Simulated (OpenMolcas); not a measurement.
SnH₄ (charge +1): single-point calculation (part 1 of 2)

The run: single-point calculation of SnH₄, charge +1, multiplicity 2. Method and program: CASPT2/ANO-RCC-VTZP, DKH2 (OpenMolcas 26.06).

The geometry is that of the parent species in another charge or spin state. The geometry comes from this level: GFN2-xTB.

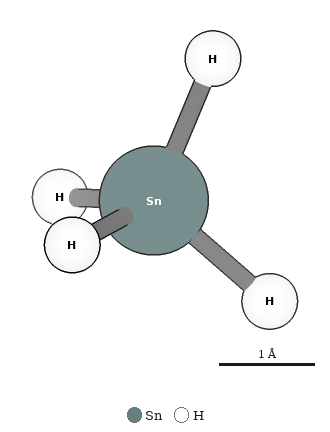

Figure 1. The input geometry (ball-and-stick view, seen at a tilt). Sticks mark near contacts.

## The input
```
&GATEWAY
  COORD
  5
  angstrom
  Sn      -0.000070       0.000000      -0.000210
  H        0.791560      -0.820710       1.176480
  H       -1.503540       0.387910       0.523460
  H       -0.111570      -0.937060      -1.339770
  H        0.823620       1.369850      -0.359960
  BASIS
  ANO-RCC-VTZP
  GROUP
  NoSym
  RICD

&SEWARD

&RASSCF
  FILEORB
  $CurrDir/step2.RasOrb
  SPIN
  2
  NACTEL
  5 0 0
  INACTIVE
  24
  RAS2
  6
  ORBLISTING
  Nothing
  ORBAPPEAR
  Compact

&CASPT2
  IMAGINARY
  0.2
```

Machine: 1 thread of Arm Neoverse V1, 24 GiB of memory available, shared host.

Launched with:
```bash
export MOLCAS_MEM=1860
pymolcas step4.input > step4.log
```

## The program's output
```
--- Start Module: gateway ---

                                              &GATEWAY

                       available to each process: 1.9 GB of memory, 1 thread

++    Symmetry information:
      ---------------------

                    Character Table for C1

                             E
                    a        1  x, y, xy, Rz, z, xz, Ry, yz, Rx, I
--

++    Basis set information:
      ----------------------

      Basis set label: SN.ANO-RCC...7S6P4D2F1G.

      Electronic valence basis set:
      ------------------
      Associated Effective Charge  50.000000 au
      Associated Actual Charge     50.000000 au
      Nuclear Model: Point charge

      Shell  nPrim  nBasis  Cartesian Spherical Contaminant
         s      22       7        X
         p      19       6        X
         d      13       4                 X
         f       5       2                 X
         g       3       1                 X

      Basis set label: H.ANO-RCC...3S2P1D.

      Electronic valence basis set:
      ------------------
      Associated Effective Charge   1.000000 au
      Associated Actual Charge      1.000000 au
      Nuclear Model: Point charge

      Shell  nPrim  nBasis  Cartesian Spherical Contaminant
         s       8       3        X
         p       4       2        X
         d       3       1                 X
--

++    Molecular structure info:
      -------------------------

                    ************************************************
                    **** Cartesian Coordinates / bohr, angstrom ****
                    ************************************************

     Center  Label                x              y              z                     x              y              z
        1      SN1             -0.000132       0.000000      -0.000397             -0.000070       0.000000      -0.000210
        2      H2               1.495832      -1.550917       2.223225              0.791560      -0.820710       1.176480
        3      H3              -2.841279       0.733044       0.989196             -1.503540       0.387910       0.523460
        4      H4              -0.210837      -1.770787      -2.531798             -0.111570      -0.937060      -1.339770
        5      H5               1.556416       2.588641      -0.680226              0.823620       1.369850      -0.359960

                    ***************************************
                    *    InterNuclear Distances / bohr    *
                    ***************************************

               1 SN1           2 H2            3 H3            4 H4            5 H5
    1 SN1      0.000000
    2 H2       3.096409        0.000000
    3 H3       3.096572        5.054684        0.000000
    4 H4       3.096462        5.056808        5.058240        0.000000
    5 H5       3.096139        5.056643        5.056672        5.055306        0.000000

                    *******************************************
                    *    InterNuclear Distances / angstrom    *
                    *******************************************

               1 SN1           2 H2            3 H3            4 H4            5 H5
    1 SN1      0.000000
    2 H2       1.638549        0.000000
    3 H3       1.638636        2.674824        0.000000
    4 H4       1.638577        2.675948        2.676705        0.000000
    5 H5       1.638406        2.675860        2.675876        2.675153        0.000000
--

            Nuclear Potential Energy             65.77785175 au

--- Stop Module: gateway /rc=_RC_ALL_IS_WELL_ ---
--- Module gateway spent 9 seconds ---

--- Start Module: seward ---

                                              &SEWARD

                       available to each process: 1.9 GB of memory, 1 thread

               SEWARD will generate:
                  Multipole Moment integrals up to order  2
                  Kinetic Energy integrals
                  Nuclear Attraction integrals (point charge)
                  One-Electron Hamiltonian integrals
                  Velocity integrals
                  Relativistic Douglas-Kroll-Hess integrals:
                    - Parametrization         : EXP
                    - DKH order of Hamiltonian: 2
                    - DKH order of Properties : 0
                         - multipole moment operators
                         - electric potential operators
                         - contact operators
                  Orbital angular momentum around ( -0.0001  -0.0000  -0.0004 )
                  Velocity quadrupole around ( -0.0001  -0.0000  -0.0004 )
                  Atomic mean-field integrals
                  RI decomposed two-electron repulsion integrals stored Cholesky style
                   - acCD auxiliary basis
                   - CD Threshold:   1.00E-04

                   Integrals are discarded if absolute value <: 1.00E-14
                   Integral cutoff threshold is set to       <: 1.00E-16

            Nuclear Potential Energy             65.77785175 au

      Basis set specifications :
      Symmetry species         a
      Basis functions          124

--- Stop Module: seward /rc=_RC_ALL_IS_WELL_ ---
--- Module seward spent 5 seconds ---

--- Start Module: rasscf ---

                                              &RASSCF

                       available to each process: 1.9 GB of memory, 1 thread

      Header of the ONEINT file:
      --------------------------

      OrdInt status: non-squared

      Cartesian coordinates in angstrom:
      -----------------------------------------------------
      No.  Label        X            Y            Z
      -----------------------------------------------------
       1   SN1       -0.00007000   0.00000000  -0.00021000
       2   H2         0.79156000  -0.82071000   1.17648000
       3   H3        -1.50354000   0.38791000   0.52346000
       4   H4        -0.11157000  -0.93706000  -1.33977000
       5   H5         0.82362000   1.36985000  -0.35996000
      -----------------------------------------------------
      Nuclear repulsion energy =   65.77785175

++    Wave function specifications:
      -----------------------------

      Number of closed shell electrons          48
      Number of electrons in active shells       5
      Max number of holes in RAS1 space          0
      Max nr of electrons in RAS3 space          0
      Number of inactive orbitals               24
      Number of active orbitals                  6
      Number of secondary orbitals              94
      Spin quantum number                      0.5
      State symmetry                             1
--

++    Orbital specifications:
      -----------------------

      Symmetry species                           1
                                                 a
      Frozen orbitals                            0
      Inactive orbitals                         24
      Active orbitals                            6
      RAS1 orbitals                              0
      RAS2 orbitals                              6
      RAS3 orbitals                              0
      Secondary orbitals                        94
      Deleted orbitals                           0
      Number of basis functions                124
--

++    CI expansion specifications:
      ----------------------------

      Number of CSFs                           210
      Number of determinants                   300
      Number of root(s) required                 1
      Root chosen for geometry opt.              1
      CI root used                               1

      highest root included in the CI            1
      max. size of the explicit Hamiltonian    200
--

++    Optimization specifications:
      ----------------------------

      RASSCF algorithm: LK RI/DF
      Maximum number of macro iterations       200
      Maximum number of SX iterations          100
      Threshold for RASSCF energy            1.000E-08
      Threshold for max MO rotation          1.000E-01
      Threshold for max BLB element          1.000E-04
      Level shift parameter                  5.000E-01
      Make Quasi-Newton update
--

      The MO-coefficients are taken from the file:
      step2.RasOrb
      Title: RASSCF average (pseudo-natural) orbitals

      Total molecular charge    1.00

      ************************************************************************************************************************
      *                                            Wave function control section                                             *
      ************************************************************************************************************************

                                         RASSCF iterations: Energy and convergence statistics
                                         ----------------------------------------------------

          iter iter root      energy       change     param      element    value   shift minimum  type update hh:mm:ss
 Nr of preliminary CI iterations:   1
      Total energies have been shifted. Add                -6000.00 au
        1   1   40    1  -174.34919792    0.00E+00  -6.90E-02   26  41 1 -5.67E-02*  0.33   0.00    SX    NO    0:00:01
        2   3   16    1  -174.37233821   -2.31E-02*  2.77E-02   24  40 1  1.81E-02*  0.30   0.00    SX    NO    0:00:00
        3   3   14    1  -174.37533683   -3.00E-03* -2.22E-02   24  40 1  7.54E-03*  0.30   0.00    SX    NO    0:00:00
        4   3   14    1  -174.37610301   -7.66E-04* -1.95E-02   24  34 1  3.12E-03*  0.29   0.00    SX    NO    0:00:00
        5   3   13    1  -174.37637440   -2.71E-04* -2.54E-02   20  63 1 -1.81E-03*  0.29   2.50    LS   YES    0:00:00
        6   3   13    1  -174.37647150   -9.71E-05* -2.02E-02   22 104 1 -6.99E-03*  0.29   0.83    QN   YES    0:00:00
        7   3   13    1  -174.37665345   -1.82E-04* -2.37E-02   24  40 1 -1.34E-03*  0.29   1.29    QN   YES    0:00:00
        8   3   13    1  -174.37674611   -9.27E-05* -3.67E-02   23 105 1  1.10E-03*  0.29   1.43    QN   YES    0:00:00
        9   4   13    1  -174.37685244   -1.06E-04* -1.22E-02   20  63 1  1.91E-03*  0.29   1.06    QN   YES    0:00:00
       10   3   13    1  -174.37688608   -3.36E-05* -2.70E-02   23 105 1  1.51E-03*  0.29   2.50    QN   YES    0:00:00
       11   4   14    1  -174.37693524   -4.92E-05* -1.70E-02   24  40 1  1.15E-03*  0.28   0.82    QN   YES    0:00:00
       12   3   13    1  -174.37695358   -1.83E-05* -9.68E-03   20  63 1 -2.50E-03*  0.28   0.99    QN   YES    0:00:00
       13   3   13    1  -174.37697469   -2.11E-05*  3.89E-03   20  63 1 -1.45E-03*  0.28   1.47    QN   YES    0:00:00
       14   3   12    1  -174.37698742   -1.27E-05*  3.08E-03   20  63 1 -8.11E-04*  0.28   1.24    QN   YES    0:00:00
       15   4   11    1  -174.37699554   -8.12E-06* -1.64E-03   20  63 1 -4.37E-04*  0.28   1.09    QN   YES    0:00:00
       16   3   11    1  -174.37699843   -2.89E-06* -6.52E-03   21  63 1 -3.99E-04*  0.28   1.21    QN   YES    0:00:00
       17   4   12    1  -174.37699788    5.49E-07* -1.98E-03   20  63 1  9.72E-04*  0.28   0.56    LS   YES    0:00:00
       18   4   12    1  -174.37699993   -2.05E-06* -2.92E-03   21  57 1 -2.74E-04*  0.28   2.50    LS   YES    0:00:00
       19   4   11    1  -174.37699987    5.91E-08*  2.53E-03   21  63 1 -5.21E-04*  0.28   0.59    QN   YES    0:00:00
       20   3   11    1  -174.37700069   -8.20E-07* -1.47E-03   19  59 1 -1.27E-04*  0.28   1.00    QN   YES    0:00:00
       21   3   11    1  -174.37700105   -3.54E-07* -2.19E-03   21  57 1 -5.83E-05   0.28   2.50    LS   YES    0:00:00
       22   3   10    1  -174.37700133   -2.85E-07* -2.66E-03   24  28 1 -6.04E-05   0.28   1.31    QN   YES    0:00:00
       23   3   10    1  -174.37700167   -3.44E-07* -3.93E-03   20  63 1  1.25E-04*  0.28   2.50    LS   YES    0:00:00
       24   3   11    1  -174.37700188   -2.04E-07* -1.11E-03   20  63 1  1.71E-04*  0.28   0.99    QN   YES    0:00:00
       25   3   10    1  -174.37700214   -2.61E-07* -1.65E-03   20  63 1  1.03E-04*  0.28   2.50    LS   YES    0:00:00
       26   3   10    1  -174.37700232   -1.78E-07* -1.56E-03   22 104 1  9.78E-05   0.28   1.23    QN   YES    0:00:00
       27   3    9    1  -174.37700242   -1.02E-07* -2.23E-03   24  34 1 -2.72E-05   0.28   2.44    LS   YES    0:00:00
       28   3   10    1  -174.37700242   -3.90E-09  -6.20E-04   23 105 1 -7.57E-05   0.28   0.52    QN   YES    0:00:00
      Convergence after 28 iterations
       29   3   10    1  -174.37700247   -5.08E-08* -6.20E-04   21  63 1 -2.83E-05   0.28   0.52    QN   YES    0:00:00
```

Cost: the OpenMolcas run behind this (5 atoms in its input) took 44 s (wall time) on one thread of Arm Neoverse V1. The machine was shared, so the time is rough.
